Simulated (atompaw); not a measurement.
# Platinum: generating and testing a PAW (atompaw) potential

Task: generate the file, and judge it by its logarithmic derivatives, its ghosts and its cutoff.

Program: atompaw 4.2.0.5. Reference atom: PBEsol, scalar-relativistic, spherical and spin-unpolarised. All values are calculated.

## Step 1: The design

Typed settings, in words:

```json
{"element": "platinum (Pt, Z = 78)", "type": "PAW", "frozen core": "[Kr] 4d10 4f14 5s2", "valence charge": "16", "reference configuration": "5p6 5d9 6s1 6p0", "partial waves": "6s (bound): rc 2.05 bohr; 6s channel at 0.6 Ry: rc 2.05 bohr; 5p (bound): rc 1.60 bohr; 6p (bound, empty): rc 1.80 bohr; 5d (bound): rc 2.05 bohr; 5d channel at 3.45 Ry: rc 1.95 bohr", "local potential": "bessel scheme, radius 2.00 bohr", "core correction": "smooth core density matched at 1.50 bohr", "augmentation charge": "sinc compensation charge, radius 1.70 bohr; PAW radius 2.05 bohr; waves and projectors: custom rrkj gramschmidtortho"}
```

## Step 2: The generation run

Pt.input

```
Pt 78
GGA-PBESOL scalarrelativistic loggrid 2001 logderivrange -6 5 276
6 6 5 4 0 0
6 0 1
6 1 0
5 2 9
0 0 0
c
c
c
c
c
v
c
c
c
v
v
c
c
v
c
2
2.05 1.70 2.00 1.50
y
0.6
n
n
y
3.45
n
custom rrkj gramschmidtortho sinc
bessel
2.05
2.05
1.60
1.80
2.05
1.95
PWSCFOUT
UPFDX 0.0125d0 UPFXMIN -7.d0 UPFZMESH 78.d0
END
```

Command:

```bash
$ atompaw < Pt.input > Pt.log
```

Output in the file Pt (summary file):

```text
 Completed calculations for Pt (AE)

 Exchange-correlation type: GGA, Perdew-Burke-Ernzerhof modified (PBEsol)

 Radial integration grid is logarithmic 
 r0 =   8.7953405E-05 h =   6.8603656E-03   n =      2001 rmax =   8.0000000E+01

 Scalar relativistic calculation

 AEatom converged in  37 iterations
   nz     =  78.00
   delta  =       4.372274862743E-15

 All Electron Orbital energies:         
  n  l      occupancy      energy
  1  0      2.0000000E+00 -5.7631285E+03
  2  0      2.0000000E+00 -1.0124423E+03
  3  0      2.0000000E+00 -2.3780082E+02
  4  0      2.0000000E+00 -5.1074564E+01
  5  0      2.0000000E+00 -7.4881657E+00
  6  0      1.0000000E+00 -4.1877799E-01
  2  1      6.0000000E+00 -8.7742347E+02
  3  1      6.0000000E+00 -1.9849111E+02
  4  1      6.0000000E+00 -3.8184400E+01
  5  1      6.0000000E+00 -4.1189461E+00
  6  1      0.0000000E+00 -5.7213760E-02
  3  2      1.0000000E+01 -1.5587722E+02
  4  2      1.0000000E+01 -2.2540584E+01
  5  2      9.0000000E+00 -4.5329920E-01
  4  3      1.4000000E+01 -5.1551243E+00

 Total energy
   Total                    :   -36816.73028869364498

 ---
 Completed calculations for Pt (SC)

 Exchange-correlation type: GGA, Perdew-Burke-Ernzerhof modified (PBEsol)

 Radial integration grid is logarithmic 
 r0 =   8.7953405E-05 h =   6.8603656E-03   n =      2001 rmax =   8.0000000E+01

 Scalar relativistic calculation

 SCatom converged in   6 iterations
   nz     =  78.00
   delta  =       1.873016667651E-15

 Valence Electron Orbital energies:         
  n  l      occupancy      energy
   6  0      1.0000000E+00 -4.1877799E-01
   5  1      6.0000000E+00 -4.1189461E+00
   6  1      0.0000000E+00 -5.7213759E-02
   5  2      9.0000000E+00 -4.5329919E-01

 Total energy
   Total                    :   -36816.73028862543288
   Valence                  :     -847.44977959026539

 PAW parameters: 
       lmax =            2
         rc =    2.0514557325972071     
        irc =         1467
   rc_shape =    1.7045668984823259     
    rc_vloc =    2.0096642461546415     
    rc_core =    1.5065431143936074     
   Vloc: truncated form - Vps(r)=A.sin(qr)/r for r<rc
   Projector type: RRKJ pseudization + Gram-Schmidt ortho.
   Sinc^2 compensation charge shape zeroed at   1.7046E+00

 Number of basis functions     6
 No.   n  nodes  l      Energy         Cp coeff         Occ
  1    6    5    0   -0.4187780E+00  0.1000000E+01  0.1000000E+01
  2  999    6    0    0.6000000E+00  0.6575501E-02  0.0000000E+00
  3    5    3    1   -0.4118946E+01  0.1000000E+01  0.6000000E+01
  4    6    4    1   -0.5721376E-01  0.3716721E+00  0.0000000E+00
  5    5    2    2   -0.4532992E+00  0.1000000E+01  0.9000000E+01
  6  999    3    2    0.3450000E+01  0.6582355E+00  0.0000000E+00

 Eigenvalues of overlap operator (in the basis of projectors):
    1        1.61209571E-01
    2        2.34685796E-01
    3        1.73307704E+00
    4        2.49550139E+00
    5        8.72290076E+00
    6        1.62042998E+01

 Orbital leakage outside PAW augmentation regions
   orb  is_core?  %out_of_sphere
   1 0    T           0.00
   2 0    T           0.00
   3 0    T           0.00
   4 0    T           0.00
   5 0    T           0.37
   6 0    F          79.11
   2 1    T           0.00
   3 1    T           0.00
   4 1    T           0.00
   5 1    F           2.04
   6 1    F          96.46
   3 2    T          -0.00
   4 2    T           0.00
   5 2    F          25.52
   4 3    T           0.02

 Summary of PAW energies
   Total valence energy     :   -847.45033485016995
   Smooth energy            :    129.34831054344193
   One center               :   -976.79864539361188
   Smooth kinetic           :     61.31881287572547
   Vloc energy              :     47.81299918079124
   Smooth exch-corr         :    -21.26412791780739
   One-center xc            :   -676.79882039399308
```

Run time: 11 s. Hardware: 1 thread of AMD EPYC 9R45, shared host.

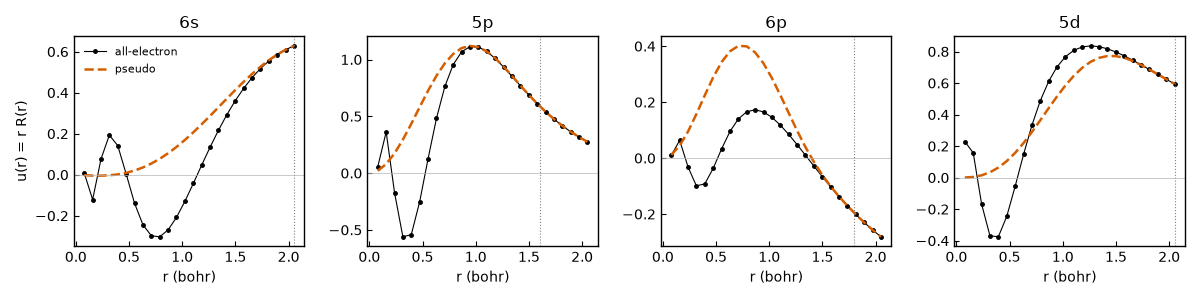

Bound waves of the atom and their pseudo partners (6s, 5p, 6p, 5d), with the matching radii dotted. The curves join 26 sampled radii, too few to resolve the innermost nodes.

## Step 3: Scattering by logarithmic derivatives

Taken from the files of the generation run. The phase is arctan(r·u′/u) with u = r·R, unwrapped, with energies in Ry. A pole is an energy at which the radial function vanishes at the test radius. The pseudo phase is shifted by a multiple of π to meet the all-electron one at the reference energy. Levels narrower than the energy grid can be missing from the poles. The last column is the largest difference on the grid between −1 and +1 Ry.

| channel | radius (bohr) | reference (Ry) | poles AE | poles PS | window around the reference with phases within 0.05 rad (Ry) | largest difference near zero (rad) |
| --- | --- | --- | --- | --- | --- | --- |
| s | 2.05 | -0.42 | none | -0.78 | above -0.7 | 3.139 |
| p | 2.05 | -0.06 | -3.83 | -3.83 | the whole range | 0.000 |
| d | 2.05 | -0.45 | 0.75 | 0.75 | the whole range | 0.000 |

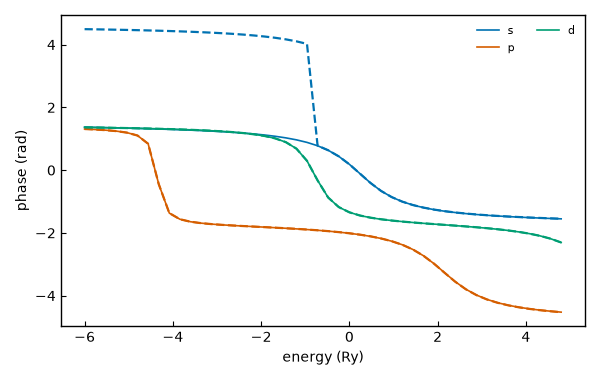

All-electron (solid) and pseudo (dashed) phases against energy.

## Step 4: Cutoff and ghost test in a Bessel basis

A separate test, outside the generator: the pseudo-atom's Hamiltonian at the reference potential is diagonalised in spherical Bessel functions j_l(qr) that vanish at 20 bohr, with q² up to the cutoff.

All-electron valence levels (Ry): 6s -0.4188, 5p -4.1189, 6p -0.0572, 5d -0.4533. The lowest levels of each channel (Ry) by cutoff; the last column sums, over occupied levels, occupation times the distance from the level at 400 Ry. A positive value at high cutoff is not a bound level.

```
cutoff (Ry)     s #1     s #2     p #1     p #2     d #1    f #1  Σ f·Δε (mRy)
          8  -0.4192  -0.0884  -3.4318  -0.0156  -0.1673  0.1143        6697.8
         12  -0.6625  -0.4184  -3.8821  -0.0267  -0.3641  0.1142        2224.0
         18  -0.7410  -0.4187  -4.0622  -0.0348  -0.4428  0.1142         435.2
         25  -0.7495  -0.4188  -4.1090  -0.0431  -0.4524  0.1142          67.8
         35  -0.7593  -0.4188  -4.1179  -0.0553  -0.4530  0.1142           8.8
         40  -0.7598  -0.4188  -4.1179  -0.0566  -0.4532  0.1142           6.9
         50  -0.7618  -0.4188  -4.1186  -0.0569  -0.4533  0.1142           2.6
         60  -0.7619  -0.4188  -4.1188  -0.0570  -0.4533  0.1142           0.9
         80  -0.7626  -0.4188  -4.1189  -0.0571  -0.4533  0.1142           0.4
        400  -0.7630  -0.4188  -4.1189  -0.0571  -0.4533  0.1142           0.0
```

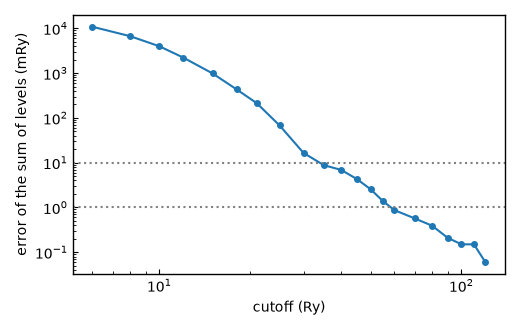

Occupation-weighted error of the valence levels against the cutoff; the dotted lines mark 10 and 1 mRy.

The sum stays within 10 mRy from 35 Ry and within 1 mRy from 60 Ry. The sum leaves out empty levels, which can need more. Ghost test: ghost state, bound below the all-electron valence or empty levels of the same l: s at -10.4 eV.

## Step 5: Results

| quantity | value |
| --- | --- |
| cutoffs for 10 and 1 mRy, occupied levels | 35 Ry and 60 Ry |
| bound ghosts | s at -10.38 eV |
| largest phase difference near zero energy, channels read | 3.139 rad |
| lowest eigenvalue of the overlap (Bessel basis) | 0.092 (p) |
| share of valence orbitals outside the PAW sphere | 6s 79 %, 5p 2 %, 6p 96 %, 5d 26 % |
| UPF file | written |

What this shows: A bound ghost (s) makes it unfit for use: electrons can fall into a state that the atom doesn't have. It counts as soft on the atom at that tolerance, with 35 Ry needed at the looser tolerance. The slowest occupied level is 5p: taken alone it needs 40 Ry to come within 1 mRy, against 25 Ry for 5d. Of the channels read, s scatters worst near zero energy, by up to 3.14 rad. A step near π is an extra or missing state, not a misfit of shape. The pseudo curves have a pole with no partner nearby in the atom's: s at -0.78 Ry.
